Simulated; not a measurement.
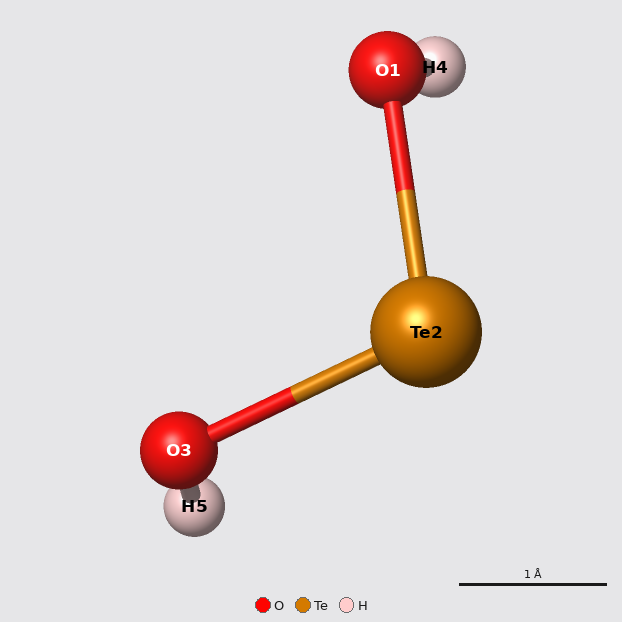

Computed geometry: PBE0-D4/def2-TZVP optimisation. No frequency run is at hand to confirm it as a minimum.

> Describe the coordination of atom 2.

Te2 has 2 neighbours (O1 at 1.95, O3 at 1.95 Å); the arrangement is bent.

> How are the neighbours of atom 1 arranged?

O1 has 2 neighbours (Te2 at 1.95, H4 at 0.96 Å); the arrangement is bent.

Time and hardware: the PBE0-D4/def2-TZVP relaxation behind this took 17 s of wall time on 2 threads of Intel Xeon Platinum 8259CL. Shared host; development build.
